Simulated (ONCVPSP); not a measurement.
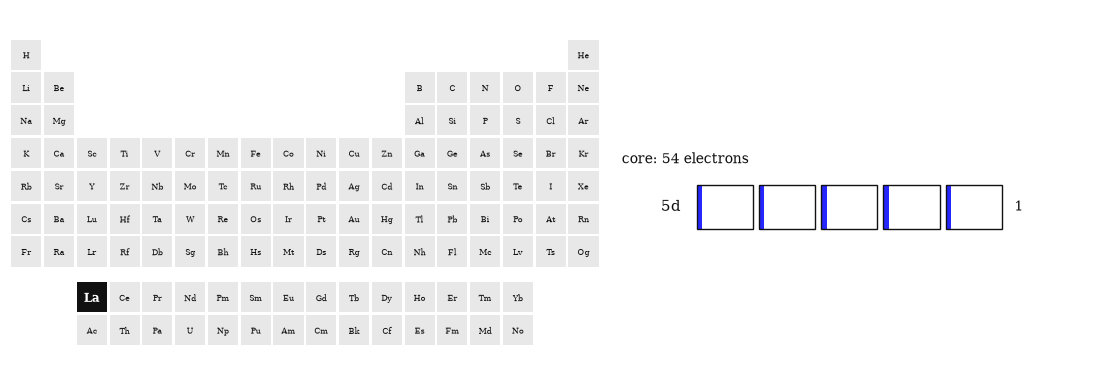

Fig. 1: Left, the place of lanthanum in the periodic table; right, the valence shells of the reference configuration: a box for each of the 2l + 1 orbitals, shaded by the share of the shell that is filled, with the electron count at the right.

## La: pseudopotential generation

Lanthanum (La, Z = 57), core [Xe], reference valence 5d1 (an ion of charge +2), valence charge 3. Level asked for: ONCV potential, PBE, scalar-relativistic, made with ONCVPSP 4.0.1.

## The input
```
# ATOM AND REFERENCE CONFIGURATION
# atsym  z   nc   nv     iexc    psfile
  La 57.00   11    1        4      upf
#
#   n    l    f
    1    0    2.00
    2    0    2.00
    2    1    6.00
    3    0    2.00
    3    1    6.00
    3    2   10.00
    4    0    2.00
    4    1    6.00
    4    2   10.00
    5    0    2.00
    5    1    6.00
    5    2    1.00
#
# PSEUDOPOTENTIAL AND OPTIMIZATION
# lmax
    3
#
#   l,   rc,      ep,       ncon, nbas, qcut
    0    3.75    0.24    4    9    1.50
    1    3.35    0.36    4    8    2.30
    2    3.70    0.00    3    8    4.10
    3    3.35    0.27    3    7    3.90
#
# LOCAL POTENTIAL
# lloc, lpopt,  rc(5),   dvloc0
    4    4    2.85    4.00
#
# VANDERBILT-KLEINMAN-BYLANDER PROJECTORs
# l, nproj, debl
    0    3    1.30
    1    2    3.00
    2    2    1.30
    3    2    2.40
#
# MODEL CORE CHARGE
# icmod, fcfact, rcfact
    3    5.75    1.05
#
# LOG DERIVATIVE ANALYSIS
# epsh1, epsh2, depsh
   -2.00    5.00    0.02
#
# OUTPUT GRID
# rlmax, drl
    6.00    0.01
#
# TEST CONFIGURATIONS
# ncnf
    4
# nvcnf
#   n    l    f
    2
    5    2    1.00
    6    0    2.00
#
    2
    5    2    1.00
    6    0    1.00
#
    2
    5    2    1.00
    6    0    1.50
#
    2
    5    2    2.00
    6    0    1.00
#
```

Hardware: 1 CPU thread, shared host.

Command:
```bash
oncvpsp.x < La.dat > La.out
```

## The program's output (extracts)
```
ONCVPSP  (Optimized Norm-Conservinng Vanderbilt PSeudopotential)
scalar-relativistic version 4.0.1

#   n    l    f        energy (Ha)
    1    0    2.00    -1.4246023E+03
    2    0    2.00    -2.2717599E+02
    2    1    6.00    -2.0364930E+02
    3    0    2.00    -4.8959114E+01
    3    1    6.00    -4.1447534E+01
    3    2   10.00    -3.0658918E+01
    4    0    2.00    -1.0260304E+01
    4    1    6.00    -7.8177160E+00
    4    2   10.00    -4.2837668E+00
    5    0    2.00    -1.8934071E+00
    5    1    6.00    -1.2832043E+00
    5    2    1.00    -5.4013122E-01

Reference configufation results
  iterations    22
  all-electron total energy (Ha)   -8.49266590D+03

Begin loop to  construct optimized pseudo wave functions
and semi-local pseudopoentials for all angular momenta

WARNING wellstate: moderately localized bound state found for n= 6 l=  0
WARNING scattering state with energy  0.05000000
WARNING will be used for the first projector

   Wellstate for l =  0  n =  8
     eigenvalue =   0.0500
     asymptotic potential =   0.5500
     half-point radius = 12.1092

   Wellstate for l =  0  n =  9
     eigenvalue =   1.3500
     asymptotic potential =   1.8500
     half-point radius =  6.6064

   Wellstate for l =  0  n = 10
     eigenvalue =   2.6500
     asymptotic potential =   3.1500
     half-point radius =  6.1797
qroots: ERROR - failed to find nroot roots
```

## What the run reported

```
quantity                value
 outcome  ended with an error
```

## What went wrong

The generator stopped with the message “qroots: ERROR - failed to find nroot roots”.

The ONCVPSP run behind this lasted 0.32 s of wall time on one thread (processor not recorded).
